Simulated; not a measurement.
# Al2C: a trial structure relaxed

Aim: relax Al2C from this start, Fe2P type (P-62m, No. 189), and see where it ends.

Method: DFT PBE, scalar-relativistic, plane waves, PAW.

5 further runs of the same task are left out: 5 set aside as unsound or not needed.

**1. Starting point**

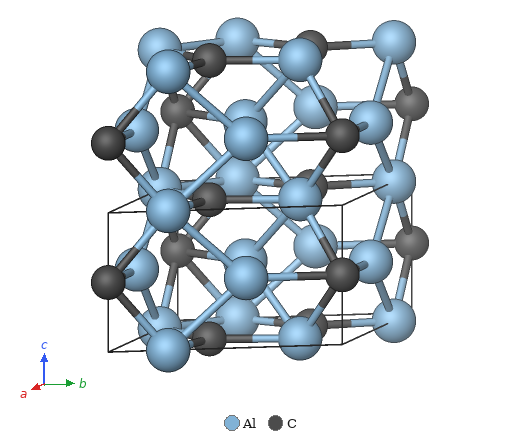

Start, viewed slightly off an axis; aluminium light blue, carbon dark grey. 1×1×2 cells are drawn. Atoms on the faces are drawn again on the opposite ones.

As a file:

```cif
data_structure
_symmetry_space_group_name_H-M 'P-62m'
_symmetry_Int_Tables_number 189
_cell_length_a 5.7759
_cell_length_b 5.7759
_cell_length_c 3.3779
_cell_angle_alpha 90.000
_cell_angle_beta 90.000
_cell_angle_gamma 120.000
_cell_volume 97.59
loop_
_atom_site_label
_atom_site_type_symbol
_atom_site_symmetry_multiplicity
_atom_site_Wyckoff_symbol
_atom_site_fract_x
_atom_site_fract_y
_atom_site_fract_z
_atom_site_occupancy
Al1 Al 3 f 0.25601 0.00000 0.00000 1
Al2 Al 3 g 0.58901 0.00000 0.50000 1
C1 C 2 c 0.33333 0.66667 0.00000 1
C2 C 1 b 0.00000 0.00000 0.50000 1
```

**2. A first look at the start**

Contents of input.yaml:

```yaml
crystal:
  lattice:
    - [5.7758847887, 0.0, 0.0]
    - [-2.8879423944, 5.0020629564, 0.0]
    - [0.0, 0.0, 3.377865904]
  atoms:
    - { symbol: Al, position: [0.256005, 0.0, 0.0] }
    - { symbol: Al, position: [0.743995, 0.743995, 0.0] }
    - { symbol: Al, position: [0.0, 0.256005, 0.0] }
    - { symbol: Al, position: [0.589005, 0.0, 0.5] }
    - { symbol: Al, position: [0.410995, 0.410995, 0.5] }
    - { symbol: Al, position: [0.0, 0.589005, 0.5] }
    - { symbol: C, position: [0.3333333333, 0.6666666667, 0.0] }
    - { symbol: C, position: [0.6666666667, 0.3333333333, 0.0] }
    - { symbol: C, position: [0.0, 0.0, 0.5] }
basis:
  ecutwfc: 420
kpoints:
  mp_grid: { grid: [6, 6, 6] }
hamiltonian:
  xc: pbe
scf:
  occupations: { method: gaussian, width: 0.1 }
  lower_state_search: "off"
output:
  forces: true
  stress: true
  eigenvalues: true
```

The run is started by

```console
$ dft run input.yaml --threads 1 --pin off --max-ram 2560MiB --backend cpu --events-out ev --progress --plain --runs-dir out
```

Log (excerpt; [...] marks lines left out):

```text
Warning: RAYON_NUM_THREADS=1 ignored (pool sized by the plan → 1); use --threads N
[...]
Pseudopotentials: kind: paw
Pseudopotential: Al, paw, valence charge 3, recommended cutoff 420 eV (normal), Al.paw
Pseudopotential: C, paw, valence charge 4, recommended cutoff 420 eV (normal), C.paw
Functional definition: PBE
[...]
Crystal: 9 atoms, lattice volume = 97.591 Å³
Basis set: ecut = 420 eV, 1931 PW (Γ), exchange–correlation on 80×80×48 points (8 copies of the dense FFT grid, shifted against one another)
Bands: 24, of which v1, the nominal top of the filled ones, is band 15 counted from 1 (14 counted from 0)
Symmetry: 12 space group operations
Space group: P-62m (ITA 189), of the structure as read, at distance tolerance 4.6e-5 Å
[...]
Fermi energy:    11.236693 eV
[...]
--- Forces (eV/Å), atoms counted from 1 ---
  atom   1  Al     0.90589365     0.00000000     0.00000000
  atom   2  Al    -0.45294683    -0.78452692     0.00000000
  atom   3  Al    -0.45294683     0.78452692     0.00000000
  atom   4  Al     0.32933961     0.00000000     0.00000000
  atom   5  Al    -0.16466980    -0.28521647     0.00000000
  atom   6  Al    -0.16466980     0.28521647     0.00000000
  atom   7  C     -0.00000000    -0.00000000     0.00000000
  atom   8  C     -0.00000000     0.00000000     0.00000000
[...]
--- Stress (GPa, compression-positive) ---
       12.543912       0.000000       0.000000
        0.000000      12.543912       0.000000
        0.000000       0.000000       6.585421
  P = ⅓ Tr σ = 10.5577 GPa (105.577 kbar)
--- Band table (eV; the first three rows and the last of 28) ---
[... band rows left out ...]
[...]
```

Run time: 11 s. Hardware: 1 thread of Arm Neoverse N1, shared host; peak memory 0.31 GiB.

Read-out: pressure 10.6 GPa, largest force 0.91 eV/Å, gap on this mesh none (metal). With stress or forces this large, a rough relaxation on a coarse mesh goes ahead of the careful one.

[end of part 1 of 4]
